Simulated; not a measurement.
# Ti3P: a trial structure relaxed

Where does Ti3P go from the start given, BiF3 (D0_3) type (Fm-3m, No. 225)?

Computed with an electronic-structure code (DFT PBE, scalar-relativistic, plane waves, PAW, unless a step's input says otherwise).

**1. Starting point**

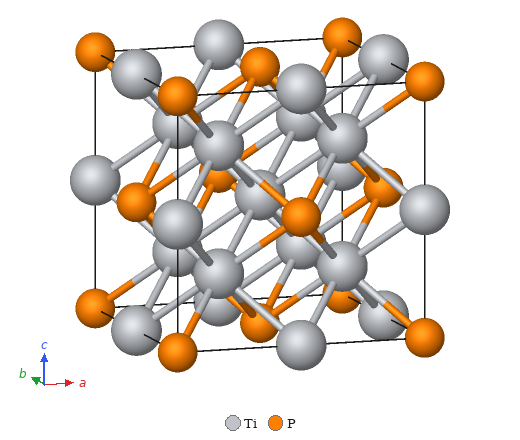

The starting structure, seen slightly off an axis (titanium light grey, phosphorus orange). Atoms on the faces are drawn again on the opposite ones. The cell drawn here is the conventional one.

Coordinates:

```
Ti P
1.0
     0.00000    3.26301    3.26301
     3.26301    0.00000    3.26301
     3.26301    3.26301    0.00000
Ti P
3 1
Cartesian
  3.2630 3.2630 3.2630
  1.6315 1.6315 1.6315
  4.8945 4.8945 4.8945
  0.0000 0.0000 0.0000
```

**2. Quick check of gap, pressure and forces**

File input.yaml:

```yaml
crystal:
  lattice:
    - [0.0, 3.2630131482, 3.2630131482]
    - [3.2630131482, 0.0, 3.2630131482]
    - [3.2630131482, 3.2630131482, 0.0]
  atoms:
    - { symbol: Ti, position: [0.5, 0.5, 0.5] }
    - { symbol: Ti, position: [0.25, 0.25, 0.25] }
    - { symbol: Ti, position: [0.75, 0.75, 0.75] }
    - { symbol: P, position: [0.0, 0.0, 0.0] }
basis:
  ecutwfc: 420
kpoints:
  mp_grid: { grid: [6, 6, 6] }
hamiltonian:
  xc: pbe
scf:
  occupations: { method: gaussian, width: 0.1 }
  lower_state_search: "off"
output:
  forces: true
  stress: true
  eigenvalues: true
```

Launch:

```console
$ dft run input.yaml --threads 1 --pin off --max-ram 2560MiB --backend cpu --events-out ev --progress --plain --runs-dir out
```

Log, shortened:

```text
Warning: RAYON_NUM_THREADS=1 ignored (pool sized by the plan → 1); use --threads N
[...]
Pseudopotentials: kind: paw
Pseudopotential: Ti, paw, valence charge 12, recommended cutoff 420 eV (normal), Ti.paw
Pseudopotential: P, paw, valence charge 5, recommended cutoff 420 eV (normal), P.paw
Functional definition: PBE
[...]
Crystal: 4 atoms, lattice volume = 69.484 Å³
Basis set: ecut = 420 eV, 1363 PW (Γ), exchange–correlation on 64×64×64 points (8 copies of the dense FFT grid, shifted against one another)
Bands: 25, of which v1, the nominal top of the filled ones, is band 21 counted from 1 (20 counted from 0)
Symmetry: 48 space group operations
Space group: Fm-3m (ITA 225), of the structure as read, at distance tolerance 4.1e-5 Å
k-points: 16 of 216
[...]
SCF iter   1: F=—  HF=-8255.455794 eV  |F-HF|=—  |Δ(HF+E_count)|=         —  Δρ=1.33e-2  dr2=2.15e-1  ethr=1.77e-3  ⟨swp⟩=5.8  Hψ=1708  notcnv=0
[...]
SCF iter   7: F=-8255.437859 eV  HF=-8255.437859 eV  |F-HF|=2.33e-8  |Δ(HF+E_count)|=   4.66e-8  Δρ=5.02e-6  dr2=3.13e-8  ethr=2.44e-10  ⟨swp⟩=5.8  Hψ=1526  notcnv=0
[...]
SCF converged after 7 iterations
Free energy (F): -8255.437859 eV
[...]
E sigma→0 (E₀):  -8255.417716 eV
Entropy (-TS):   -0.040285 eV (-10.071 meV/atom)
Fermi energy:    12.367526 eV
[...]
--- Forces (eV/Å), atoms counted from 1 ---
  atom   1  Ti     0.00000000     0.00000000     0.00000000
  atom   2  Ti     0.00000000     0.00000000     0.00000000
  atom   3  Ti     0.00000000     0.00000000     0.00000000
  atom   4  P     -0.00000000     0.00000000    -0.00000000
[...]
--- Stress (GPa, compression-positive) ---
      -15.448932       0.000000      -0.000000
       -0.000000     -15.448932      -0.000000
       -0.000000      -0.000000     -15.448932
  P = ⅓ Tr σ = -15.4489 GPa (-154.489 kbar)
--- Band table (eV; the first three rows and the last of 16) ---
  k-point 0: bands = ["-44.4657", "-44.4252", "-43.8338", "-20.7687", "-20.7687", "-20.7687", "-20.7208", "-20.7208", "-20.7208", "-20.1178", "-20.1178", "-20.1178", "1.0166", "8.7971", "8.7971", "8.7971", "10.5788", "10.5788", "11.2357", "12.2316", "12.2316", "12.2316", "14.2468", [...]
[...]
```

It took 3.7 s on 1 thread of Intel Xeon Platinum 8259CL at 2.50GHz (Skylake/Cascade Lake), shared host; peak memory 0.4 GiB.

The probe gives pressure -15.4 GPa, largest force 0.00 eV/Å, gap on this mesh none (metal). With stress or forces this large, a rough relaxation on a coarse mesh goes ahead of the careful one.

**3. Coarse relaxation**

input.yaml: that of step 2 with these lines changed.

```diff
@@ -13,3 +13,3 @@
 kpoints:
-  mp_grid: { grid: [6, 6, 6] }
+  mp_grid: { grid: [4, 4, 4] }
 hamiltonian:
@@ -23 +23,6 @@
   eigenvalues: true
+relax:
+  adjacent_minimum: "off"
+  f_tol: 0.04
+  max_steps: 70
+  cell: { stress_tol: 0.4 }
```

Launch:

```console
$ dft run input.yaml --threads 1 --pin off --max-ram 2560MiB --backend cpu --events-out ev --progress --plain --runs-dir out
```

Log:

```text
Warning: RAYON_NUM_THREADS=1 ignored (pool sized by the plan → 1); use --threads N
Engine: dft, x86_64-unknown-linux-gnu
Pseudopotentials: kind: paw
Pseudopotential: Ti, paw, valence charge 12, recommended cutoff 420 eV (normal), Ti.paw
Pseudopotential: P, paw, valence charge 5, recommended cutoff 420 eV (normal), P.paw
Functional definition: PBE
  parameter kappa = 0.804
  parameter beta = 0.06672455060314922
  exchange = pbe_x(kappa = kappa, mu = beta*pi^2/3)
  correlation = pbe_c(beta = beta)
Crystal: 4 atoms, lattice volume = 69.484 Å³
Basis set: ecut = 420 eV, 1363 PW (Γ), exchange–correlation on 64×64×64 points (8 copies of the dense FFT grid, shifted against one another)
Bands: 25, of which v1, the nominal top of the filled ones, is band 21 counted from 1 (20 counted from 0)
Symmetry: 48 space group operations
Space group: Fm-3m (ITA 225), of the structure as read, at distance tolerance 4.1e-5 Å
k-points: 8 of 64
Non-local potential: Ti, projectors of the file, l = 0: 3, l = 1: 2, l = 2: 3, l = 3: 1
Non-local potential: P, projectors of the file, l = 0: 2, l = 1: 2, l = 2: 2
PAW form: soft (Blöchl's): semilocal exchange-correlation on the pseudo side does not see the compensation charge
PAW one-centre angular grid: Ti, 590 points (default); XC on 64 Gauss nodes
PAW one-centre angular grid: P, 110 points (default); XC on 64 Gauss nodes
Initial density: superposition of atomic densities (neutral atoms: chi_scale 0, normalization atom), corrected by the library's trained network
Initial wavefunctions: pseudopotential atomic-orbital guess
Functional: x = pbe(κ = 0.804, μ = 0.2195149727645171), c = pbe(β = 0.06672455060314922)
SCF iter   1: F=—  HF=-8255.454893 eV  |F-HF|=—  |Δ(HF+E_count)|=         —  Δρ=1.20e-2  dr2=1.74e-1  ethr=1.77e-3  ⟨swp⟩=5.8  Hψ=869  notcnv=0
preconditioner: auto → Kerker (q_TF=auto, 2.499 Å⁻¹)  [metal: Δε(μ)=0.067 eV  Ē_g=3.949 eV  σ=0.100 eV  W_gap=0.36  n_scr=14 (ndim 8)  ℏωp=18.4 eV  f_vac=0.000  D(μ)=8.92/eV (n_scr^D=136)]
SCF iter   2: F=—  HF=-8255.440112 eV  |F-HF|=—  |Δ(HF+E_count)|=   1.48e-2  Δρ=3.75e-3  dr2=7.74e-3  ethr=4.24e-4  ⟨swp⟩=2.0  Hψ=286  notcnv=0
SCF iter   3: F=—  HF=-8255.439414 eV  |F-HF|=—  |Δ(HF+E_count)|=   6.98e-4  Δρ=1.64e-3  dr2=1.41e-3  ethr=1.89e-5  ⟨swp⟩=2.0  Hψ=253  notcnv=0
SCF iter   4: F=—  HF=-8255.439492 eV  |F-HF|=—  |Δ(HF+E_count)|=   7.79e-5  Δρ=5.83e-4  dr2=1.52e-4  ethr=3.43e-6  ⟨swp⟩=2.0  Hψ=233  notcnv=0
SCF iter   5: F=—  HF=-8255.439518 eV  |F-HF|=—  |Δ(HF+E_count)|=   2.63e-5  Δρ=1.06e-4  dr2=5.19e-6  ethr=3.70e-7  ⟨swp⟩=2.0  Hψ=241  notcnv=0
SCF iter   6: F=—  HF=-8255.439520 eV  |F-HF|=—  |Δ(HF+E_count)|=   1.68e-6  Δρ=1.72e-5  dr2=1.24e-7  ethr=1.27e-8  ⟨swp⟩=2.0  Hψ=265  notcnv=0
SCF iter   7: F=-8255.439520 eV  HF=-8255.439520 eV  |F-HF|=6.44e-9  |Δ(HF+E_count)|=   5.31e-8  Δρ=3.33e-6  dr2=1.17e-8  ethr=2.44e-10  ⟨swp⟩=5.4  Hψ=748  notcnv=0
SCF 1 converged in 7 iterations: F = -8255.439520 eV  dr2 = 1.17e-8
relax step   1: F+E_penalty+E_count = -8255.43951996 eV  Δ(F+E_penalty+E_count) = +0.000e0 eV  max|allowed force component| = 2.197e-17 eV/Å  Δτ_max = 0.0000 Å  P = -15.891 GPa  Ω = 69.484 Å³  (7 SCF iters, dr2 threshold 1.00e-7 eV, accepted)
Crystal: 4 atoms, lattice volume = 59.810 Å³
Basis set: ecut = 420 eV, 1211 PW (Γ), exchange–correlation on 64×64×64 points (8 copies of the dense FFT grid, shifted against one another)
Initial density: handed on by an earlier stage of this run
Initial wavefunctions: those handed on with the density
iter 1 solved again at ethr=3.79e-4 eV; its pass at ethr=3.10e-3 eV (dr2=1.55e-1 eV) is discarded
SCF iter   1: F=—  HF=-8256.056999 eV  |F-HF|=—  |Δ(HF+E_count)|=         —  Δρ=1.16e-2  dr2=1.55e-1  ethr=3.79e-4  ⟨swp⟩=1.0  Hψ=1169  notcnv=0
preconditioner: auto → none  [insulator: Δε(μ)=0.108 eV  Ē_g=4.460 eV  σ=0.100 eV  W_gap=0.50  n_scr=14 (ndim 8)  ℏωp=19.8 eV  f_vac=0.000  D(μ)=8.19/eV (n_scr^D=136)  ε∞_Penn≈20.7]
SCF iter   2: F=—  HF=-8256.039951 eV  |F-HF|=—  |Δ(HF+E_count)|=   1.70e-2  Δρ=3.61e-3  dr2=1.10e-2  ethr=3.78e-4  ⟨swp⟩=2.0  Hψ=293  notcnv=0
SCF iter   3: F=—  HF=-8256.039715 eV  |F-HF|=—  |Δ(HF+E_count)|=   2.37e-4  Δρ=1.14e-3  dr2=2.91e-4  ethr=2.67e-5  ⟨swp⟩=2.0  Hψ=237  notcnv=0
SCF iter   4: F=—  HF=-8256.040097 eV  |F-HF|=—  |Δ(HF+E_count)|=   3.83e-4  Δρ=5.54e-4  dr2=2.19e-4  ethr=7.09e-7  ⟨swp⟩=2.0  Hψ=272  notcnv=0
SCF iter   5: F=—  HF=-8256.040098 eV  |F-HF|=—  |Δ(HF+E_count)|=   5.69e-7  Δρ=7.71e-5  dr2=3.03e-6  ethr=5.33e-7  ⟨swp⟩=2.0  Hψ=266  notcnv=0
SCF iter   6: F=-8256.040097 eV  HF=-8256.040097 eV  |F-HF|=9.71e-8  |Δ(HF+E_count)|=   8.94e-7  Δρ=2.11e-5  dr2=1.29e-7  ethr=9.76e-10  ⟨swp⟩=6.1  Hψ=827  notcnv=0
SCF 2 converged in 6 iterations: F = -8256.040097 eV  dr2 = 1.29e-7
relax step   2: F+E_penalty+E_count = -8256.04009702 eV  Δ(F+E_penalty+E_count) = -6.006e-1 eV  max|allowed force component| = 6.245e-17 eV/Å  Δτ_max = 0.0000 Å  P = -1.843 GPa  Ω = 59.810 Å³  energy of the carried Pulay correction = +9.673e-4 eV  (6 SCF iters, dr2 threshold 4.00e-7 eV, accepted)
Crystal: 4 atoms, lattice volume = 58.738 Å³
Basis set: ecut = 420 eV, 1139 PW (Γ), exchange–correlation on 64×64×64 points (8 copies of the dense FFT grid, shifted against one another)
iter 1 solved again at ethr=5.82e-6 eV; its pass at ethr=3.10e-3 eV (dr2=2.38e-3 eV) is discarded
SCF iter   1: F=—  HF=-8256.045126 eV  |F-HF|=—  |Δ(HF+E_count)|=         —  Δρ=1.47e-3  dr2=2.41e-3  ethr=5.82e-6  ⟨swp⟩=1.1  Hψ=1149  notcnv=0
preconditioner: auto → Kerker (q_TF=auto, 2.570 Å⁻¹)  [metal: Δε(μ)=0.042 eV  Ē_g=4.536 eV  σ=0.100 eV  W_gap=0.24  n_scr=14 (ndim 8)  ℏωp=20.0 eV  f_vac=0.000  D(μ)=9.06/eV (n_scr^D=136)]
SCF iter   2: F=—  HF=-8256.044934 eV  |F-HF|=—  |Δ(HF+E_count)|=   1.92e-4  Δρ=4.93e-4  dr2=2.71e-4  ethr=5.82e-6  ⟨swp⟩=2.0  Hψ=220  notcnv=0
SCF iter   3: F=—  HF=-8256.044885 eV  |F-HF|=—  |Δ(HF+E_count)|=   4.92e-5  Δρ=1.51e-4  dr2=2.20e-5  ethr=6.60e-7  ⟨swp⟩=2.0  Hψ=233  notcnv=0
SCF iter   4: F=—  HF=-8256.044880 eV  |F-HF|=—  |Δ(HF+E_count)|=   5.03e-6  Δρ=3.54e-5  dr2=5.96e-7  ethr=5.36e-8  ⟨swp⟩=2.0  Hψ=266  notcnv=0
iter 5 did not close the SCF: its close was put off for the readings that it lacked (scf_convergence_deferred on its scf_iter line)
SCF iter   5: F=-8256.044880 eV  HF=-8256.044880 eV  |F-HF|=2.07e-8  |Δ(HF+E_count)|=   3.27e-8  Δρ=1.01e-5  dr2=4.61e-8  ethr=1.45e-9  ⟨swp⟩=2.0  Hψ=266  notcnv=0
SCF iter   6: F=-8256.044880 eV  HF=-8256.044880 eV  |F-HF|=8.75e-10  |Δ(HF+E_count)|=  3.51e-10  Δρ=2.24e-6  dr2=2.42e-9  ethr=1.12e-10  ⟨swp⟩=2.0  Hψ=596  notcnv=0
SCF 3 converged in 6 iterations: F = -8256.044880 eV  dr2 = 2.42e-9
relax step   3: F+E_penalty+E_count = -8256.04488021 eV  Δ(F+E_penalty+E_count) = -4.783e-3 eV  max|allowed force component| = 9.021e-17 eV/Å  Δτ_max = 0.0000 Å  P = +0.411 GPa  Ω = 58.738 Å³  energy of the carried Pulay correction = +1.083e-3 eV  (6 SCF iters, dr2 threshold 4.00e-7 eV, accepted)
Crystal: 4 atoms, lattice volume = 58.930 Å³
iter 1 solved again at ethr=2.57e-7 eV; its pass at ethr=3.10e-3 eV (dr2=1.05e-4 eV) is discarded
SCF iter   1: F=—  HF=-8256.045146 eV  |F-HF|=—  |Δ(HF+E_count)|=         —  Δρ=2.89e-4  dr2=9.46e-5  ethr=2.57e-7  ⟨swp⟩=2.4  Hψ=1129  notcnv=0
preconditioner: auto → Kerker (q_TF=auto, 2.568 Å⁻¹)  [metal: Δε(μ)=0.073 eV  Ē_g=4.530 eV  σ=0.100 eV  W_gap=0.38  n_scr=14 (ndim 8)  ℏωp=19.9 eV  f_vac=0.000  D(μ)=9.23/eV (n_scr^D=168)]
SCF iter   2: F=—  HF=-8256.045124 eV  |F-HF|=—  |Δ(HF+E_count)|=   2.20e-5  Δρ=1.00e-4  dr2=1.13e-5  ethr=2.31e-7  ⟨swp⟩=2.0  Hψ=228  notcnv=0
SCF iter   3: F=—  HF=-8256.045122 eV  |F-HF|=—  |Δ(HF+E_count)|=   1.99e-6  Δρ=2.90e-5  dr2=8.45e-7  ethr=2.75e-8  ⟨swp⟩=2.0  Hψ=231  notcnv=0
iter 4 did not close the SCF: its close was put off for the readings that it lacked (scf_convergence_deferred on its scf_iter line)
SCF iter   4: F=-8256.045122 eV  HF=-8256.045122 eV  |F-HF|=1.98e-8  |Δ(HF+E_count)|=   2.28e-7  Δρ=7.24e-6  dr2=2.84e-8  ethr=2.06e-9  ⟨swp⟩=2.0  Hψ=265  notcnv=0
iter 5 did not close the SCF: its close was put off for the readings that it lacked (scf_convergence_deferred on its scf_iter line)
SCF iter   5: F=-8256.045122 eV  HF=-8256.045122 eV  |F-HF|=1.20e-9  |Δ(HF+E_count)|=   3.66e-9  Δρ=2.30e-6  dr2=2.28e-9  ethr=6.92e-11  ⟨swp⟩=2.0  Hψ=268  notcnv=0
SCF iter   6: F=-8256.045122 eV  HF=-8256.045122 eV  |F-HF|=5.09e-11  |Δ(HF+E_count)|=  1.82e-10  Δρ=5.02e-7  dr2=1.23e-10  ethr=5.55e-12  ⟨swp⟩=1.0  Hψ=615  notcnv=0
SCF 4 converged in 6 iterations: F = -8256.045122 eV  dr2 = 1.23e-10
relax step   4: F+E_penalty+E_count = -8256.04512196 eV  Δ(F+E_penalty+E_count) = -2.417e-4 eV  max|allowed force component| = 7.170e-17 eV/Å  Δτ_max = 0.0000 Å  P = +0.026 GPa  Ω = 58.930 Å³  energy of the carried Pulay correction = +1.062e-3 eV  (6 SCF iters, dr2 threshold 4.00e-7 eV, accepted)
Basis set: ecut = 420 eV, 1139 PW (Γ), exchange–correlation on 60×60×60 points (8 copies of the dense FFT grid, shifted against one another)
Initial wavefunctions: pseudopotential atomic-orbital guess (no wavefunctions were taken with the density)
iter 1 solved again at ethr=1.69e-7 eV; its pass at ethr=3.10e-3 eV (dr2=6.91e-5 eV) is discarded
SCF iter   1: F=—  HF=-8256.043066 eV  |F-HF|=—  |Δ(HF+E_count)|=         —  Δρ=2.17e-4  dr2=3.24e-6  ethr=1.69e-7  ⟨swp⟩=2.8  Hψ=1310  notcnv=0
preconditioner: auto → Kerker (q_TF=auto, 2.568 Å⁻¹)  [metal: Δε(μ)=0.072 eV  Ē_g=4.529 eV  σ=0.100 eV  W_gap=0.37  n_scr=14 (ndim 8)  ℏωp=19.9 eV  f_vac=0.000  D(μ)=9.20/eV (n_scr^D=168)]
SCF iter   2: F=—  HF=-8256.043061 eV  |F-HF|=—  |Δ(HF+E_count)|=   5.22e-6  Δρ=1.17e-4  dr2=1.26e-6  ethr=7.91e-9  ⟨swp⟩=2.0  Hψ=363  notcnv=0
SCF iter   3: F=—  HF=-8256.043063 eV  |F-HF|=—  |Δ(HF+E_count)|=   1.82e-6  Δρ=1.92e-5  dr2=7.37e-8  ethr=3.07e-9  ⟨swp⟩=3.0  Hψ=367  notcnv=0
iter 4 did not close the SCF: its close was put off for the readings that it lacked (scf_convergence_deferred on its scf_iter line)
SCF iter   4: F=-8256.043063 eV  HF=-8256.043063 eV  |F-HF|=2.90e-9  |Δ(HF+E_count)|=   4.15e-8  Δρ=3.71e-6  dr2=2.51e-9  ethr=1.80e-10  ⟨swp⟩=3.0  Hψ=371  notcnv=0
iter 5 did not close the SCF: its close was put off for the readings that it lacked (scf_convergence_deferred on its scf_iter line)
SCF iter   5: F=-8256.043063 eV  HF=-8256.043063 eV  |F-HF|=1.15e-10  |Δ(HF+E_count)|=   3.69e-9  Δρ=1.35e-6  dr2=8.46e-10  ethr=6.12e-12  ⟨swp⟩=2.0  Hψ=263  notcnv=0
SCF iter   6: F=-8256.043063 eV  HF=-8256.043063 eV  |F-HF|=3.64e-12  |Δ(HF+E_count)|=  2.93e-10  Δρ=2.45e-7  dr2=2.58e-11  ethr=2.06e-12  ⟨swp⟩=2.0  Hψ=618  notcnv=0
SCF 5 converged in 6 iterations: F = -8256.043063 eV  dr2 = 2.58e-11
relax step   5: F+E_penalty+E_count = -8256.04306256 eV  Δ(F+E_penalty+E_count) = +2.059e-3 eV  max|allowed force component| = 6.245e-17 eV/Å  Δτ_max = 0.0000 Å  P = +0.057 GPa  Ω = 58.930 Å³  stress off target by 5.73e-2 GPa  SCF on the basis re-selected at this cell (its energy is not comparable with the rows above)  (6 SCF iters)
basis re-selected at this cell: Δ(F+E_penalty+E_count) = +2.059e-3 eV, ΔP = +0.032 GPa vs the last step (what re-selecting the basis moved, of the pressure what is left beyond the Pulay correction that the steps carried, after the strain that the cell walked since its last selection, with what the two solves' SCF thresholds leave and, on support functions, any second-order correction that the steps lacked; it is no measure of the basis error at this ecutwfc). The dense FFT grid was sized anew with the basis: this SCF ran on 30×30×30 points, the steps before it on 32×32×32, so part of this shift can come from that change (see relax.cell in the input reference). This SCF's stress stands 5.73e-2 GPa from its target on what of the cell is left free (relax.cell.stress_tol is 4.00e-1 GPa) and its largest allowed force component is 6.25e-17 eV/Å (relax.f_tol is 4.00e-2 eV/Å): within both
SCF converged after 6 iterations
Free energy (F): -8256.043063 eV
Harris-Foulkes:  -8256.043063 eV  (|F-HF|=3.64e-12)
Internal energy: -8255.997075 eV  (E = F + TS)
E sigma→0 (E₀):  -8256.020069 eV
Entropy (-TS):   -0.045987 eV (-11.497 meV/atom)
Fermi energy:    14.922355 eV
--- Per-component energies (eV) ---
  E_band       = -368.742252
  E_kinetic    = 900.363386
  E_local      = -2469.648006  (includes V_loc(G=0)·N_el)
  E_nonlocal   = 60.932676
  E_hartree    = 1048.776332
  E_xc         = -357.767772
  E_vxc        = -432.005483  (∫ρ·V_xc dr)
  E_paw        = -3715.640785  (= ΣΔE_a)
  E_vpaw       = -525.937740  (= ΣTr[D̂ρ^β])
  E_aug_tail   = 0.000354  (compensation charges beyond the density's cutoff)
  E_ewald      = -3723.013261
  E_smearing   = -0.045987  (= −TS)
  E_closure    = 0.000000  (closes the sum)
  Σ components = -8256.043063   (vs F -8256.043063, Δ=0.00e0)
--- Forces (eV/Å), atoms counted from 1 ---
  atom   1  Ti     0.00000000    -0.00000000    -0.00000000
  atom   2  Ti     0.00000000     0.00000000    -0.00000000
  atom   3  Ti    -0.00000000    -0.00000000     0.00000000
  atom   4  P     -0.00000000     0.00000000    -0.00000000
  max |Σ_I F_I| component: 1.85e-17 eV/Å
--- Stress (GPa, compression-positive) ---
        0.057330       0.000000       0.000000
        0.000000       0.057330      -0.000000
        0.000000      -0.000000       0.057330
  P = ⅓ Tr σ = 0.0573 GPa (0.573 kbar)
--- Band table (eV; the first three rows and the last of 8) ---
  k-point 0: bands = ["-41.5290", "-41.4263", "-40.8956", "-17.8782", "-17.8782", "-17.8782", "-17.8374", "-17.8374", "-17.8374", "-17.1742", "-17.1742", "-17.1742", "2.9576", "10.8601", "10.8601", "10.8601", "12.6188", "12.6188", "14.8316", "14.8316", "14.8316", "14.8670", "17.1905", "17.1905", "17.1905"]
  k-point 1: bands = ["-41.5062", "-41.4357", "-40.9097", "-17.9560", "-17.9289", "-17.9289", "-17.8067", "-17.8067", "-17.7463", "-17.1987", "-17.1548", "-17.1548", "3.3641", "9.8851", "10.7474", "10.7474", "13.4123", "13.4123", "14.2339", "14.6619", "14.6619", "16.2801", "16.3982", "16.3982", "16.6079"]
  k-point 2: bands = ["-41.4689", "-41.4587", "-40.9246", "-17.9597", "-17.9597", "-17.9237", "-17.7957", "-17.7956", "-17.7956", "-17.1924", "-17.1357", "-17.1357", "3.8277", "9.1179", "10.7215", "10.7215", "14.3075", "14.3389", "14.3389", "14.5811", "14.5811", "15.3288", "15.7271", "15.7271", "17.3568"]
  k-point 7: bands = ["-41.4584", "-41.4584", "-40.9359", "-18.1194", "-17.9253", "-17.9253", "-17.9159", "-17.6726", "-17.6718", "-17.1787", "-17.1787", "-17.1084", "3.9636", "10.0152", "10.0152", "10.9370", "12.9304", "14.0512", "14.0512", "14.8489", "15.3234", "15.3234", "15.4308", "16.4332", "17.1256"]
--- Relaxed structure (4 steps of the walk, 4 accepted, 1 SCFs on fresh bases) ---
  F+E_penalty+E_count = -8256.04306256 eV   max|allowed force component| = 6.245e-17 eV/Å   (the final SCF, on the basis selected at the relaxed cell)
  cell:  # Å, volume = 58.9302 Å³
    - [-6.275667195203046e-34, 3.088653715915871, 3.088653715915871]
    - [3.088653715915871, -1.9107645123358464e-34, 3.088653715915871]
    - [3.088653715915871, 3.088653715915871, 1.2400065533179512e-34]
  atoms:
    - { symbol: Ti, position: [0.5, 0.5, 0.5] }
    - { symbol: Ti, position: [0.25, 0.25, 0.25] }
    - { symbol: Ti, position: [0.75, 0.75, 0.75] }
    - { symbol: P, position: [2.6978837576521154e-33, -2.169346929829101e-33, -2.4985464648147248e-33] }
```

It took 9.6 s on 1 thread of Intel Xeon Platinum 8259CL at 2.50GHz (Skylake/Cascade Lake), shared host; peak memory 0.39 GiB.

The steps of the relaxation:

```csv
step,E - E(step 1) (eV/cell),largest force component (eV/Å),pressure (GPa),volume (Å³)
1,0.0000,0.0000,-15.89,69.48
2,-0.6006,0.0000,-1.84,59.81
3,-0.6054,0.0000,0.41,58.74
4,-0.6056,0.0000,0.03,58.93
5,-0.6035,0.0000,0.06,58.93
```

Step 1 is the start. Step 5 repeats the geometry before it on a plane-wave basis chosen anew for that cell, so its energy need not be comparable with the rows above.

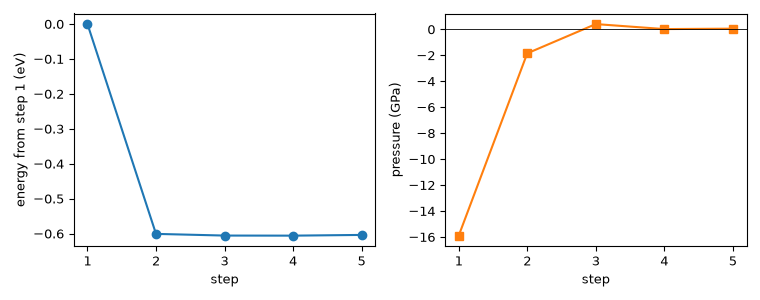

Energy and pressure along the relaxation.

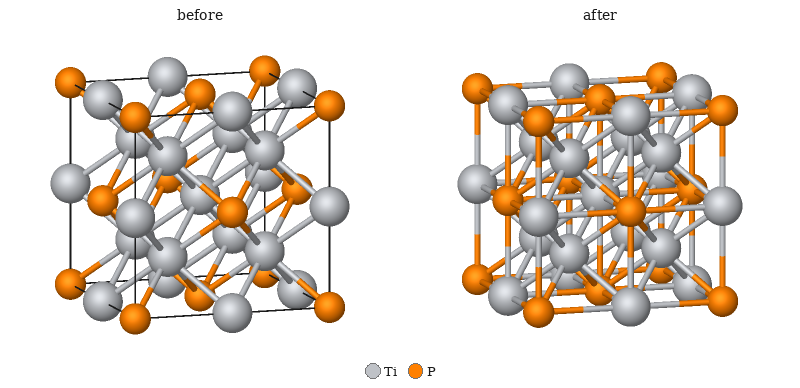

The structure before (left) and after (right) the relaxation, drawn at the same scale.

Lengths and angles in the start's conventional setting:

|  | before | after | change |
| --- | --- | --- | --- |
| a (Å) | 6.526 | 6.177 | -5.3 % |
| b (Å) | 6.526 | 6.177 | -5.3 % |
| c (Å) | 6.526 | 6.177 | -5.3 % |
| volume (Å³/atom) | 17.37 | 14.73 | -15.2 % |
| shortest distance (Å) | 2.826 | 2.675 | -5.3 % |
| space group (0.01 Å) | Fm-3m | Fm-3m | same |

Forces and stress were held to the start's 48 operations: a distortion of lower symmetry was not tested.

(Part 1 of 2 ends here.)
